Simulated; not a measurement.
## Geometry relaxation, with input and output: GaCl

System: GaCl, SMILES [Cl][Ga].
Method: r2SCAN/def2-SVP, RKS.

The geometry comes from this level: PBE0-D4/def2-TZVP. Figures and captions count atoms from 1; the log counts them from 0 in places.

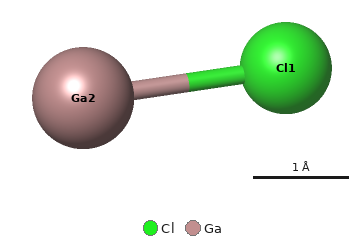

*The input geometry (ball-and-stick view, seen at a tilt; atoms are numbered from 1 in the order of the input). Sticks mark near contacts.*

### Key numbers

- outcome: converged
- total energy: −2384.688334 hartree
- basis functions: 50
- largest force: 0.009 eV/Å
- SCF solution under orbital rotations: stable
- dipole moment: 1.91 D
- hardware: 1 thread of Arm Neoverse V2, 24 GiB of memory available, shared host
- wall time: 4.8 s
- peak memory: 0.1 GiB

### Input file
```yaml
crystal:
  periodic: [false, false, false]
  atoms:
    - symbol: Cl
      position_ang: [-0.000000, 0.000000, -0.023560]
    - symbol: Ga
      position_ang: [0.000000, -0.000000, 2.192160]
basis:
  gaussian:
    orbitals: def2-SVP
relax: {}
hamiltonian:
  xc: {name: r2SCAN}
```

Command:
```bash
dft run input.yaml --threads 1 --pin off --max-ram 3480MiB --events-out events.jsonl --progress --plain --runs-dir runs
```

### Log
```
The last accepted step is kept in runs//last_step.txt (removed where the run ends without a failure and the disk answers)
Functional definition: r2SCAN
  name "r2SCAN"
  parameter k0 = 0.174
  parameter k1 = 0.065
  parameter a1 = 4.9479
  exchange = r2scan_x(k0 = k0, k1 = k1, a1 = a1)
  correlation = r2scan_c
550 factors; their error is unknown
mean field evaluation 1: about -64889.9463 eV, gradient 2.0e1 eV
mean field evaluation 2: about -64887.1164 eV, gradient 3.8e1 eV
mean field evaluation 4: about -64890.7088 eV, gradient 1.3e0 eV
mean field evaluation 8: about -64890.6753 eV, gradient 7.4e-3 eV
mean field -64890.67528680 eV, -2384.6883323104 hartree, gradient 1.4e-5 eV, S^2 0.000000; 0 other end points of the search recorded, 0 dependent functions left out
the calculation of the forces begins
reference -64890.67529439 eV, -2384.6883325894 hartree; 24, 24 occupied and 26, 26 virtual orbitals, 550 factors
relax step   1: F+E_penalty+E_count = -64890.67528680 eV  Δ(F+E_penalty+E_count) = +0.000e0 eV  max|allowed force component| = 3.428e-2 eV/Å  Δτ_max = 0.0000 Å  (26 SCF iters, accepted)
these checks for a lower state are left out or cut short: starts, cluster_reference, orbital_swaps, neighbouring_geometries, increment
550 factors; their error is unknown
mean field evaluation 16: about -64890.6753 eV, gradient 9.1e-2 eV
mean field -64890.67533095 eV, -2384.6883339330 hartree, gradient 7.3e-5 eV, S^2 0.000000; 0 other end points of the search recorded, 0 dependent functions left out
the calculation of the forces begins
reference -64890.67533854 eV, -2384.6883342119 hartree; 24, 24 occupied and 26, 26 virtual orbitals, 550 factors
relax step   2: F+E_penalty+E_count = -64890.67533095 eV  Δ(F+E_penalty+E_count) = -4.415e-5 eV  max|allowed force component| = 9.395e-3 eV/Å  Δτ_max = 0.0010 Å  (20 SCF iters, accepted)
550 factors; their error is unknown
mean field evaluation 32: about -64890.6753 eV, gradient 1.6e-4 eV
mean field -64890.67533095 eV, -2384.6883339330 hartree, gradient 7.3e-5 eV, S^2 0.000000; 1 other end points of the search recorded, 0 dependent functions left out
the calculation of the forces begins
reference -64890.67533854 eV, -2384.6883342119 hartree; 24, 24 occupied and 26, 26 virtual orbitals, 550 factors
Total energy: -64890.67533854 eV, -2384.6883342119 hartree
Atom 0 at    -0.000000     0.000000    -0.022550 Å, force     0.000000    -0.000000     0.009395 eV/Å
Atom 1 at     0.000000    -0.000000     2.191150 Å, force    -0.000000     0.000000    -0.009395 eV/Å
Dipole moment:     0.000000    -0.000000     0.398540 e Å
```

### Trajectory as extended XYZ (Å, eV, eV/Å), 2 frames, from step=1 to step=2
```
2
Properties=species:S:1:pos:R:3:forces:R:3 step=1 energy=-64890.67529
Cl    0.0000    0.0000   -0.0236    0.0000   0.0000   0.0343
Ga    0.0000    0.0000    2.1922    0.0000   0.0000  -0.0343
2
Properties=species:S:1:pos:R:3:forces:R:3 step=2 energy=-64890.67533
Cl    0.0000    0.0000   -0.0226    0.0000   0.0000   0.0094
Ga    0.0000    0.0000    2.1911    0.0000   0.0000  -0.0094
```

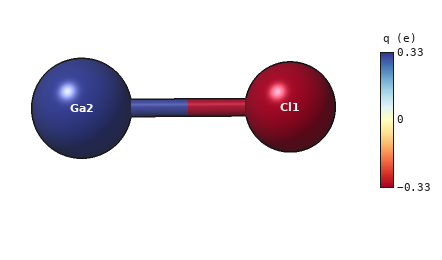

*Mulliken charges, as the colour of each atom (ball-and-stick view, seen on its broad side; atoms are numbered from 1 in the order of the input).*

By element: Cl −0.32 and Ga +0.32 e.
